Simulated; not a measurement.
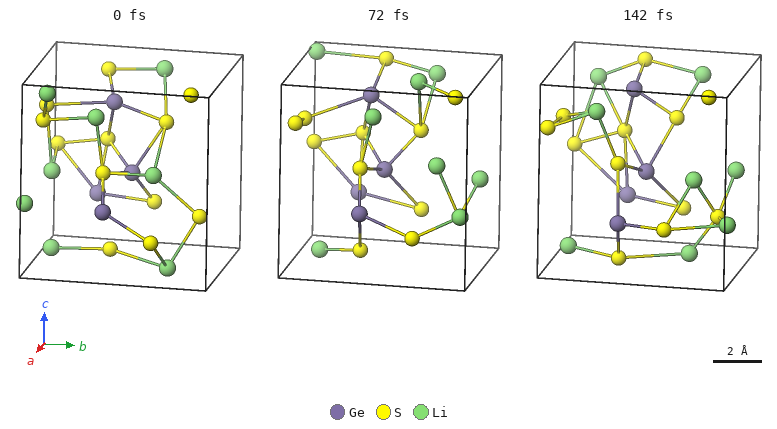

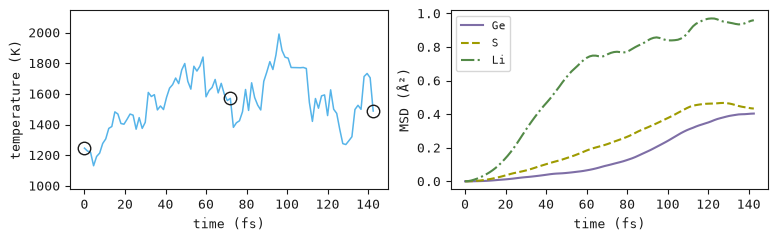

Molecular dynamics of an amorphous cell of composition Li2GeS3 (24 atoms in the cell), 142 fs long. It starts from the last geometry of an earlier run, with fresh velocities. Frames and the history of the run. Style: ball-and-stick. Shown: the simulation cell, slightly off an axis. Atoms that leave the cell re-enter on the other side. Bonds to atoms that aren't drawn are left out.

Level of theory: DFT PBE+D3(BJ), scalar-relativistic, plane waves, PAW. Run with plane-wave cutoff 420 eV; k-point mesh 1 × 1 × 1; Fermi-Dirac smearing 0.112 eV; volume 1.05 times that of the reference cell; set temperature 1300 K; time step 1.5 fs.

> What happens in this trajectory?

Root-mean-square distances from the starting positions over the second half, with the common drift of all atoms taken out: Li 0.94 Å, S 0.62 Å, Ge 0.52 Å. The run lasts only 142 fs, too short to tell vibration from diffusion. Over the second half the temperature averages 1597 K (spread ±174 K). The potential energy still changes at the end, so equilibrium isn't shown. The potential energy in the second half lies on average 39.3 meV per atom below the first frame. The mean pressure there is −0.6 GPa.

Limits of the set-up: the periodic images lie only 8.1 Å apart, so the values are limited by the cell's size.

Run time: the PBE+D3(BJ) dynamics run behind this (24 atoms in its input) needed 5 min (wall time) on 2 threads of Arm Neoverse V1, with a peak memory of 0.67 GiB. Command: `dft run input.yaml --threads 2 --pin off --max-ram 5120MiB --backend cpu --events-out ev --progress --plain --runs-dir out`. The host was shared, and the program was a development build.
